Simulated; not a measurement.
# H on a two-dimensional sheet of WS₂ of the 1H type: a line through an energy map

How does the energy of H on a two-dimensional sheet of WS₂ of the 1H type (3 atoms of substrate and one adsorbate in a 1 × 1 cell) vary with height of H4 above the plane of S2, at position of H4 along the long diagonal of the hexagonal surface cell, from above S2 = 3.04 Å?

Method: DFT PBE+D3(BJ), scalar-relativistic, plane waves, PAW.

25 further runs of the same task are left out: 25 set aside as unsound or not needed.

### Step 1. Starting point

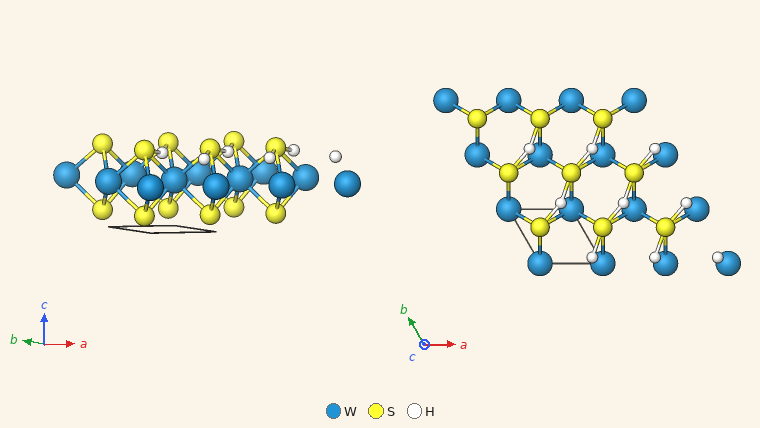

The starting structure, seen from the side (left, normal up) and from above (right) (tungsten blue, sulfur yellow, hydrogen white; 3×3 surface cells (two deep in side views), with atoms on the cell's edges repeated; the outline under the slab is one cell, and the vacuum is left out).

As a file:

```
W S H
1.0
     3.15960    0.00000    0.00000
    -1.57980    2.73629    0.00000
     0.00000    0.00000   20.15188
W S H
1 2 1
Cartesian
  0.0000 0.0000 5.5759
  0.0000 1.8242 7.1519
  0.0000 1.8242 4.0000
  2.6330 0.3040 6.8519
```

This is the geometry of the first run shown, built on a cell relaxed beforehand with the same method.

### Step 2. Plan of the line

Atoms count from 1 in the order of the input.

H is moved along a line over the surface and along the normal, above a rigid substrate.

The axes are (1) position of H4 along the long diagonal of the hexagonal surface cell, from above S2: 9 values from 0.00 to 4.86 Å, periodic; (2) height of H4 above the plane of S2: 8 values from −0.30 to 3.11 Å.

Nothing else is relaxed. Points are written as (first, second).

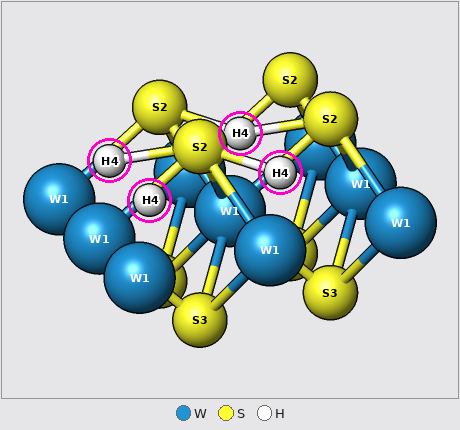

The geometry at (3.04 Å, −0.30 Å). Rings mark the moved atoms.

### Step 3. Point (3.04 Å, −0.30 Å)

The cell repeats along c, and a dipole correction in the vacuum removes the field between the copies.

input.yaml reads:

```yaml
crystal:
  lattice:
    - [3.1595986028, 0.0, 0.0]
    - [-1.5797993014, 2.7362926558, 0.0]
    - [0.0, 0.0, 20.151882981]
  atoms:
    - { symbol: W, position: [0.0, 0.0, 0.2766958053] }
    - { symbol: S, position: [0.3333333333, 0.6666666667, 0.3548989932] }
    - { symbol: S, position: [0.3333333333, 0.6666666667, 0.1984926175] }
    - { symbol: H, position: [0.8888888889, 0.1111111111, 0.3400120469], spin: 1.0 }
basis:
  ecutwfc: 420
kpoints:
  mp_grid: { grid: [9, 9, 1] }
hamiltonian:
  xc: pbe
  pseudopotentials: { kind: paw, paw: { folder: soft_1 } }
  dispersion: d3bj
scf:
  occupations: { method: gaussian, width: 0.05 }
output:
  forces: true
  eigenvalues: true
  populations: true
magnetization:
  spin_polarized: true
efield:
  axis: 3
  dipole_correction: true
  ramp_width: 0.04
```

Started as:

```
$ dft run input.yaml --threads 1 --pin off --max-ram 3072MiB --backend cpu --events-out ev --progress --plain --runs-dir out
```

The program printed (excerpt; [...] marks lines left out):

```text
Warning: RAYON_NUM_THREADS=1 ignored (pool sized by the plan → 1); use --threads N
[...]
Pseudopotentials: kind: paw
Pseudopotential: W, paw, valence charge 14, recommended cutoff 420 eV (normal), <dir>
Pseudopotential: S, paw, valence charge 6, recommended cutoff 420 eV (normal), <dir>
Pseudopotential: H, paw, valence charge 1, recommended cutoff 420 eV (normal), <dir>
Functional definition: PBE
[...]
Crystal: 4 atoms, lattice volume = 174.225 Å³
Basis set: ecut = 420 eV, 3367 PW (Γ), exchange–correlation on 48×48×270 points (8 copies of the dense FFT grid, shifted against one another)
Bands: 18, of which v1, the nominal top of the filled ones, is band 14 counted from 1 (13 counted from 0)
Symmetry: 2 space group operations
k-points: 25 of 81 (time reversal used)
[...]
Starting moments: Σ|m| = 1 μB on 1 of 4 sites
[...]
SCF iter   1: F=—  HF=-12205.423586 eV  |F-HF|=—  |Δ(HF+E_count)|=         —  Δρ=2.50e-2 (↑1.42e-2 ↓2.50e-2)  dr2=2.24e0  dr2_m=2.15e-1  M=0.344 μB ∫|m|=0.353 μB  β_m=0.30  ethr=3.10e-3  p=-0.000 e·Å  D=-6.57e-7 V/Å  ΔV_dip=0.00 eV  dr2_dipole=7.84e-2  V_vac-E_F(+/−)=5.50/5.50 eV  [...]
spin=Collinear: LDOS preconditioning applied to the charge; magnetization (m = ρ↑ − ρ↓) channel mixes plain (no charge-response kernel on spin).
[...]
spin-set hold released at iteration 8 (site moments contracting): the magnetisation degrees of freedom join the quasi-Newton model from the next iteration; the mixer history was flushed
[...]
density mixer auto → msr1: a metal under ldos (density of states about μ 1.12 of a free-electron gas's, 12 screened modes)
[...]
WARN: the starting moments were not kept: the SCF closed with an absolute magnetisation of 1.5e-5 μB, where they sum to 1 μB in size (1 site). That is at most 0.1 of that sum. Measured as dr2_m measures the in/out step, that magnetisation stands 3.3e-11 eV from none, at or under the [...]
SCF converged after 20 iterations
Magnetization: 0.0000 μB (13.5000 up, 13.5000 down)
Absolute magnetization: 0.0000 μB (∫|ρ↑−ρ↓|, with the PAW one-centre terms)
Spin contamination: 0.0000 ħ² per cell (⟨S²⟩ above its minimum at these occupations)
Per-site moments (μB) at R_I (Å): [(1.5225283216144292e-6, 0.5830377461653312), (1.2451061120376948e-6, 0.6750649907492462), (1.0095564543951979e-6, 0.994397054786602), (7.209211000579148e-7, 0.5830377461653312)]
Free energy (F): -12205.386442 eV
[...]
E sigma→0 (E₀):  -12205.383967 eV
Entropy (-TS):   -0.004950 eV (-1.238 meV/atom)
Fermi energy:    1.266914 eV
Dipole field:    D = 0.054494 V/Å  (p = 0.052469 e·Å, saw-weighted, corrected)
Work function:   Φ+ = 3.4216 eV   Φ− = 4.5197 eV
Levels:          The Fermi level and band energies are counted from a zero that moves with the ramp; work functions are not
[...]
--- Forces (eV/Å), atoms counted from 1 ---
  atom   1  W      2.29469232    -1.32484123    -6.75130392
  atom   2  S     -0.41788453     0.24126574     0.50278844
  atom   3  S      0.50291618    -0.29035879    -1.23360254
  atom   4  H     -2.37973517     1.37394074     7.48211387
[...]
--- Band table (eV; the first three rows and the last of 50) ---
  k-point 0 ↑: bands = ["-74.1267", "-38.8337", "-38.2807", "-38.1970", "-16.6046", "-13.8737", "-7.2014", "-4.5889", "-3.9652", "-3.4057", "-2.7592", "-2.3612", "-1.4537", "1.2502", "1.8930", "2.3693", "2.6464", "3.8276"]
[...]
--- Löwdin populations: 4 sites ---
  site symbol       q [e]    m [muB]
     0      W     13.6809     0.0000
     1      S      5.9426     0.0000
     2      S      6.1040     0.0000
     3      H      0.9600     0.0000
  spilling = 0.011571 (of n_electrons = 27.000000)
```

It took 22 s on 1 thread of Intel Xeon 6975P-C (Granite Rapids), shared host; peak memory 0.5 GiB.

This gives work function 3.42 eV (top face), 4.52 eV (bottom face); dipole along +c 0.052 e·Å per cell.

### Step 4. The run at (3.04 Å, 0.15 Å)

input.yaml: that of step 3 with these lines changed.

```diff
@@ -9,3 +9,3 @@
     - { symbol: S, position: [0.3333333333, 0.6666666667, 0.1984926175] }
-    - { symbol: H, position: [0.8888888889, 0.1111111111, 0.3400120469], spin: 1.0 }
+    - { symbol: H, position: [0.8888888889, 0.1111111111, 0.3623424664], spin: 1.0 }
 basis:
```

Started as:

```
$ dft run input.yaml --threads 1 --pin off --max-ram 3072MiB --backend cpu --events-out ev --progress --plain --runs-dir out
```

The program printed (excerpt; [...] marks lines left out):

```text
Warning: RAYON_NUM_THREADS=1 ignored (pool sized by the plan → 1); use --threads N
[...]
[... 5 set-up lines as earlier in the session ...]
[...]
Crystal: 4 atoms, lattice volume = 174.225 Å³
Basis set: ecut = 420 eV, 3367 PW (Γ), exchange–correlation on 48×48×270 points (8 copies of the dense FFT grid, shifted against one another)
Bands: 18, of which v1, the nominal top of the filled ones, is band 14 counted from 1 (13 counted from 0)
[... 1 set-up line as earlier in the session ...]
k-points: 25 of 81 (time reversal used)
[...]
Starting moments: Σ|m| = 1 μB on 1 of 4 sites
[...]
WARN: the starting moments were not kept: the SCF closed with an absolute magnetisation of 1.7e-5 μB, where they sum to 1 μB in size (1 site). That is at most 0.1 of that sum. Measured as dr2_m measures the in/out step, that magnetisation stands 5.0e-11 eV from none, at or under the [...]
Free energy (F): -12206.723946 eV
[...]
E sigma→0 (E₀):  -12206.722390 eV
Entropy (-TS):   -0.003111 eV (-0.778 meV/atom)
Fermi energy:    1.364748 eV
Dipole field:    D = 0.044262 V/Å  (p = 0.042616 e·Å, saw-weighted, corrected)
Work function:   Φ+ = 3.4413 eV   Φ− = 4.3332 eV
Levels:          The Fermi level and band energies are counted from a zero that moves with the ramp; work functions are not
[...]
--- Forces (eV/Å), atoms counted from 1 ---
  atom   1  W      0.79627402    -0.45972902    -1.44561212
  atom   2  S     -0.33825509     0.19529167     1.41847031
  atom   3  S      0.05292267    -0.03055492    -0.52507054
  atom   4  H     -0.51093989     0.29499128     0.55221017
[...]
--- Band table (eV; the first three rows and the last of 50) ---
  k-point 0 ↑: bands = ["-74.1869", "-38.6196", "-38.2895", "-38.2570", "-16.5378", "-13.9421", "-7.3922", "-3.7644", "-3.3621", "-2.9451", "-2.7385", "-2.3228", "-1.1919", "1.2909", "1.7934", "2.2747", "2.6591", "3.4604"]
[...]
--- Löwdin populations: 4 sites ---
  site symbol       q [e]    m [muB]
     0      W     13.6410    -0.0000
     1      S      5.9824    -0.0000
     2      S      6.0770    -0.0000
     3      H      0.9628    -0.0000
  spilling = 0.012477 (of n_electrons = 27.000000)
```

Wall time 16 s (1 thread of Intel Xeon 6975P-C (Granite Rapids), shared host); peak memory 0.5 GiB.

Read from this run: work function 3.44 eV (top face), 4.33 eV (bottom face); dipole along +c 0.043 e·Å per cell.

### Step 5. The run at (3.04 Å, 0.61 Å)

input.yaml: that of step 4 with these lines changed.

```diff
@@ -9,3 +9,3 @@
     - { symbol: S, position: [0.3333333333, 0.6666666667, 0.1984926175] }
-    - { symbol: H, position: [0.8888888889, 0.1111111111, 0.3623424664], spin: 1.0 }
+    - { symbol: H, position: [0.8888888889, 0.1111111111, 0.3851691174], spin: 1.0 }
 basis:
```

Started as:

```
$ dft run input.yaml --threads 1 --pin off --max-ram 3072MiB --backend cpu --events-out ev --progress --plain --runs-dir out
```

The program printed (excerpt; [...] marks lines left out):

```text
[...]
this state was not tested for a lower state beside it, because the mixer in use, unlike msr1, does not test its closes by its own steps (another_mixer; see scf.mixing.algorithm and scf.lower_state_search)
SCF converged after 31 iterations
Magnetization: 0.0025 μB (13.5012 up, 13.4988 down)
Absolute magnetization: 0.0026 μB (∫|ρ↑−ρ↓|, with the PAW one-centre terms)
Spin contamination: 0.0000 ħ² per cell (⟨S²⟩ above its minimum at these occupations)
Per-site moments (μB) at R_I (Å): [(0.0006737721464356128, 0.9359372563233652), (0.00016904550539782875, 0.7097279901677713), (-1.1476695074070625e-5, 0.994397054786602), (0.0006473252868986371, 0.7097279901677713)]
Free energy (F): -12206.841617 eV
[...]
E sigma→0 (E₀):  -12206.840105 eV
Entropy (-TS):   -0.003026 eV (-0.756 meV/atom)
Fermi energy:    1.189893 eV
Dipole field:    D = 0.031635 V/Å  (p = 0.030459 e·Å, saw-weighted, corrected)
Work function:   Φ+ = 3.7578 eV   Φ− = 4.3954 eV
Levels:          The Fermi level and band energies are counted from a zero that moves with the ramp; work functions are not
[...]
--- Forces (eV/Å), atoms counted from 1 ---
  atom   1  W      0.81093862    -0.46819563    -2.53859695
  atom   2  S     -0.28380540     0.16385512     1.99248492
  atom   3  S     -0.00618611     0.00357155     0.08266048
  atom   4  H     -0.52094371     0.30076699     0.46345590
[...]
--- Band table (eV; the first three rows and the last of 50) ---
  k-point 0 ↑: bands = ["-74.0147", "-38.3753", "-38.1247", "-38.1210", "-16.0899", "-13.9394", "-7.5773", "-3.4507", "-3.4146", "-3.2196", "-2.1654", "-2.0895", "-0.6657", "1.8608", "1.9468", "2.3092", "2.7040", "3.2505"]
[...]
--- Löwdin populations: 4 sites ---
  site symbol       q [e]    m [muB]
     0      W     13.6703     0.0011
     1      S      5.9963     0.0003
     2      S      6.0570    -0.0000
     3      H      0.9637     0.0010
  spilling = 0.011583 (of n_electrons = 27.000000)
```

Wall time 28 s (1 thread of Intel Xeon 6975P-C (Granite Rapids), shared host); peak memory 0.49 GiB.

From the log: work function 3.76 eV (top face), 4.40 eV (bottom face); dipole along +c 0.030 e·Å per cell.

### Step 6. The run at (3.04 Å, 1.51 Å)

input.yaml: that of step 5 with these lines changed.

```diff
@@ -9,3 +9,3 @@
     - { symbol: S, position: [0.3333333333, 0.6666666667, 0.1984926175] }
-    - { symbol: H, position: [0.8888888889, 0.1111111111, 0.3851691174], spin: 1.0 }
+    - { symbol: H, position: [0.8888888889, 0.1111111111, 0.4298299563], spin: 1.0 }
 basis:
@@ -24,2 +24,6 @@
   populations: true
+  write_density: true
+  write_potential: true
+  elf: true
+  volumetric_format: npy
 magnetization:
```

Started as:

```
$ dft run input.yaml --threads 1 --pin off --max-ram 3072MiB --backend cpu --events-out ev --progress --plain --runs-dir out
```

The program printed (excerpt; [...] marks lines left out):

```text
[...]
WARN: The output density's exchange-correlation potential varies sharply where the density is thin. Do not read a vacuum level from v_tot or v_xc, or from such a field of the output density. On a cell that repeats whose density bears no net charge and no dipole along the vacuum's axis use [...]
this state was not tested for a lower state beside it, because the mixer in use, unlike msr1, does not test its closes by its own steps (another_mixer; see scf.mixing.algorithm and scf.lower_state_search)
SCF converged after 17 iterations
Magnetization: 0.9740 μB (13.9870 up, 13.0130 down)
Absolute magnetization: 0.9854 μB (∫|ρ↑−ρ↓|, with the PAW one-centre terms)
Spin contamination: 0.0088 ħ² per cell (⟨S²⟩ above its minimum at these occupations)
Per-site moments (μB) at R_I (Å): [(0.10527503582539875, 0.994397054786602), (0.059183711138958504, 0.910149408012536), (0.01009627343664286, 0.994397054786602), (0.5610419794712523, 0.910149408012536)]
Free energy (F): -12207.118807 eV
[...]
E sigma→0 (E₀):  -12207.118495 eV
Entropy (-TS):   -0.000624 eV (-0.156 meV/atom)
Fermi energy:    0.445033 eV
Dipole field:    D = -0.016419 V/Å  (p = -0.015809 e·Å, saw-weighted, corrected)
Work function:   Φ+ = 5.0335 eV   Φ− = 4.7026 eV
Levels:          The Fermi level and band energies are counted from a zero that moves with the ramp; work functions are not
[...]
--- Forces (eV/Å), atoms counted from 1 ---
  atom   1  W      0.05765914    -0.03328952    -0.37822328
  atom   2  S     -0.00401438     0.00231770     0.34339741
  atom   3  S      0.02420953    -0.01397738    -0.01156877
  atom   4  H     -0.07785714     0.04495084     0.04634824
[...]
--- Band table (eV; the first three rows and the last of 50) ---
  k-point 0 ↑: bands = ["-74.5286", "-38.8218", "-38.6316", "-38.6276", "-15.5681", "-13.9535", "-7.5116", "-4.1773", "-3.4752", "-3.4555", "-2.2428", "-2.2243", "-1.3784", "0.7875", "2.1938", "2.2402", "2.4147", "2.4289"]
[...]
--- Löwdin populations: 4 sites ---
  site symbol       q [e]    m [muB]
     0      W     13.5920     0.1552
     1      S      6.0358     0.0448
     2      S      6.0878     0.0173
     3      H      1.0309     0.7345
  spilling = 0.009388 (of n_electrons = 27.000000)
```

It took 16 s on 1 thread of Intel Xeon 6975P-C (Granite Rapids), shared host; peak memory 0.5 GiB.

This gives work function 5.03 eV (top face), 4.70 eV (bottom face); dipole along +c -0.016 e·Å per cell.

By site:

```csv
atom,moment in the atom's sphere (μB),Löwdin electrons
W1,0.11,13.59
S2,0.06,6.04
S3,0.01,6.09
H4,0.56,1.03
```

The Löwdin counts miss 0.25 of the 27 electrons, which the atomic orbitals do not span, so they are no charges.

The maps below are laid out on this run's own conventional cell (a, b, c = 5.473, 3.160, 20.152 Å).

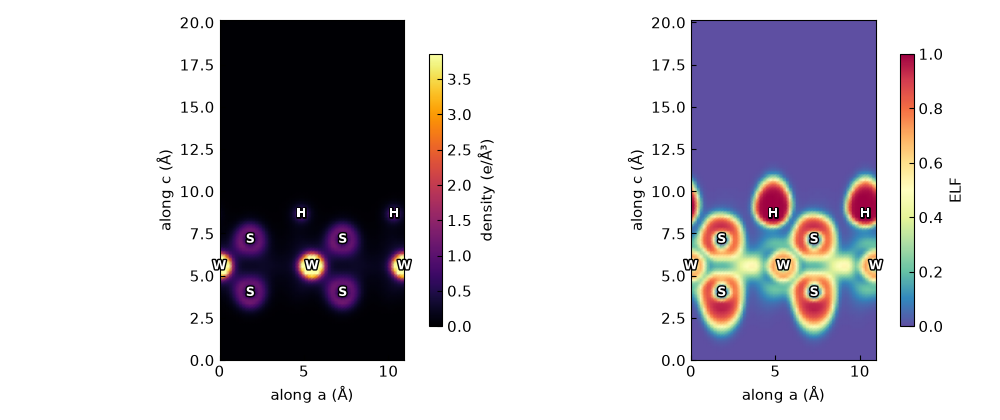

Density (left) and ELF (right) in a lattice plane of the grid's cell (edges 5.47 and 20.15 Å, at 0.000 of the third edge), which holds W and S and H. Only atoms in the plane are labelled; the density scale stops at 3.86 e/Å³. Both are smooth fields of the valence electrons: close to the nuclei they are not physical.

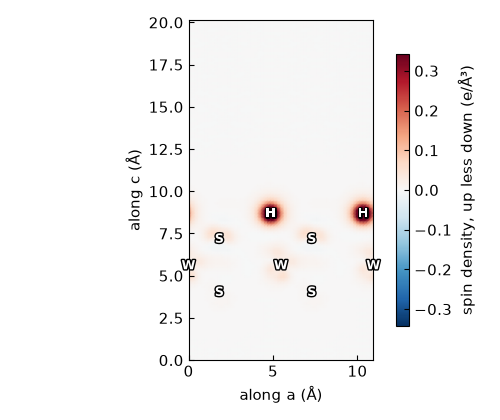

Spin density in a lattice plane of the grid's cell (edges 5.47 and 20.15 Å, at 0.000 of the third edge), which holds W and S and H.

The highest ELF values outside the cores: 1.00 at H; 0.95 beside S, off the lines to its neighbours, 1.0 Å from S; 0.87 on the S–W line, 0.9 Å from S.

### Step 7. Point (3.04 Å, 1.91 Å)

input.yaml: that of step 6 with these lines changed.

```diff
@@ -9,3 +9,3 @@
     - { symbol: S, position: [0.3333333333, 0.6666666667, 0.1984926175] }
-    - { symbol: H, position: [0.8888888889, 0.1111111111, 0.4298299563], spin: 1.0 }
+    - { symbol: H, position: [0.8888888889, 0.1111111111, 0.449679218], spin: 1.0 }
 basis:
@@ -24,6 +24,2 @@
   populations: true
-  write_density: true
-  write_potential: true
-  elf: true
-  volumetric_format: npy
 magnetization:
```

Started as:

```
$ dft run input.yaml --threads 1 --pin off --max-ram 3072MiB --backend cpu --events-out ev --progress --plain --runs-dir out
```

The program printed (excerpt; [...] marks lines left out):

```text
[...]
this state was not tested for a lower state beside it, because the mixer in use, unlike msr1, does not test its closes by its own steps (another_mixer; see scf.mixing.algorithm and scf.lower_state_search)
SCF converged after 13 iterations
Magnetization: 1.0000 μB (14.0000 up, 13.0000 down)
Absolute magnetization: 1.0076 μB (∫|ρ↑−ρ↓|, with the PAW one-centre terms)
Spin contamination: 0.0033 ħ² per cell (⟨S²⟩ above its minimum at these occupations)
Per-site moments (μB) at R_I (Å): [(0.049827932382821266, 0.994397054786602), (0.04770786612356495, 0.9943970553300323), (0.0048642965843999, 0.994397054786602), (0.7169961107280427, 1.0301192621663493)]
Free energy (F): -12207.134136 eV
[...]
E sigma→0 (E₀):  -12207.134136 eV
Fermi energy:    0.452258 eV
Dipole field:    D = -0.016241 V/Å  (p = -0.015637 e·Å, saw-weighted, corrected)
Work function:   Φ+ = 5.0127 eV   Φ− = 4.6855 eV
Levels:          The Fermi level and band energies are counted from a zero that moves with the ramp; work functions are not
[...]
--- Forces (eV/Å), atoms counted from 1 ---
  atom   1  W     -0.00097932     0.00056541    -0.07564881
  atom   2  S     -0.00643826     0.00371713     0.06987268
  atom   3  S      0.01035793    -0.00598015    -0.00847278
  atom   4  H     -0.00294202     0.00169857     0.01427578
[...]
--- Band table (eV; the first three rows and the last of 50) ---
  k-point 0 ↑: bands = ["-74.5191", "-38.7965", "-38.6132", "-38.6119", "-15.4537", "-13.8337", "-7.2461", "-4.0974", "-3.4120", "-3.4061", "-2.1701", "-2.1658", "-1.6705", "0.0154", "2.3218", "2.3307", "2.4639", "2.4727"]
[...]
--- Löwdin populations: 4 sites ---
  site symbol       q [e]    m [muB]
     0      W     13.5810     0.0737
     1      S      6.0633     0.0312
     2      S      6.0911     0.0079
     3      H      1.0211     0.8757
  spilling = 0.009017 (of n_electrons = 27.000000)
```

Wall time 12 s (1 thread of Intel Xeon 6975P-C (Granite Rapids), shared host); peak memory 0.49 GiB.

Read from this run: gap on the mesh 0.88 eV; ionisation potential 5.45 eV (top face), 5.12 eV (bottom face); electron affinity 4.57 eV (top face), 4.25 eV (bottom face); dipole along +c -0.016 e·Å per cell.

(Part 1 of 2 ends here.)
